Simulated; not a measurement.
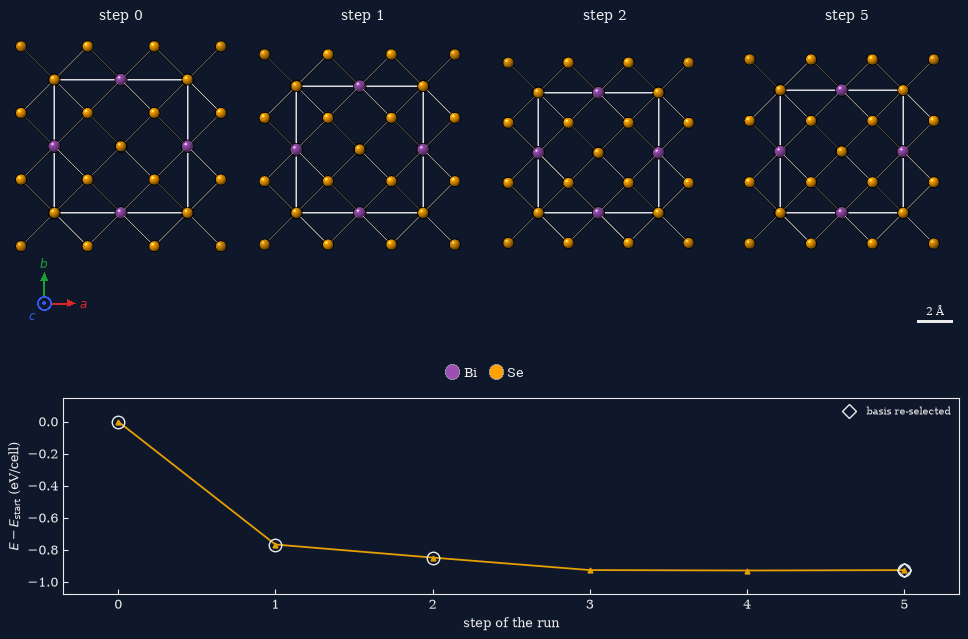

Frames of a relaxation of solid BiSe$_{3}$ (a generated structure, set up in Fm-3m) (coarse preliminary run), marked on the history of the run. The picture is a ball-and-stick view of the conventional cell (4 times the calculation's cell), seen along the c axis. Lengths and directions refer to the drawn axes.

Computed with an electronic-structure code, DFT PBE, scalar-relativistic, plane waves, PAW. (plane-wave cutoff 420 eV; k-point mesh 4 × 4 × 4; occupations gaussian; smearing width 0.1 eV; no spin polarisation; cell and atoms relaxed; force threshold 0.04 eV/Å; at most 70 steps)

> What happens along the run?

After 4 accepted moves (5 points after the start) the energy has fallen by 0.927 eV per cell of the calculation. All forces vanish by symmetry, so only the cell relaxes. Pressure: −9.02 GPa at the start and −0.03 GPa at the end. The SCF was repeated once at an unchanged geometry on a basis and grid sized afresh for the cell, which shifted the energy by 2.4 meV per cell of the calculation at most. The atoms keep their places relative to the cell (all moves are under 0.005 Å). Cell: a = b = c 7.816 → 7.202 Å (−7.9 %). Volume −21.8 %. Among the contacts that change: Bi–Se 3.385 → 3.118 Å. The space group stays Fm-3m (No. 225). Energy changes below include the shifts from bases selected anew. From step 0 to 1: volume −13.9 %, energy −0.767 eV per cell of the calculation. From step 1 to 2: volume −14.7 %, energy −81.4 meV per cell of the calculation. From step 2 to 5: volume +6.6 %, energy −78.2 meV per cell of the calculation.

The PBE cell relaxation behind this (4 atoms in its input) took 25 s on one thread of Arm Neoverse N1, with a peak memory of 0.38 GiB. Command: `dft run input.yaml --threads 1 --pin off --max-ram 2560MiB --backend cpu --events-out ev --progress --plain --runs-dir out`. The host was shared with other jobs. The program was a development build.
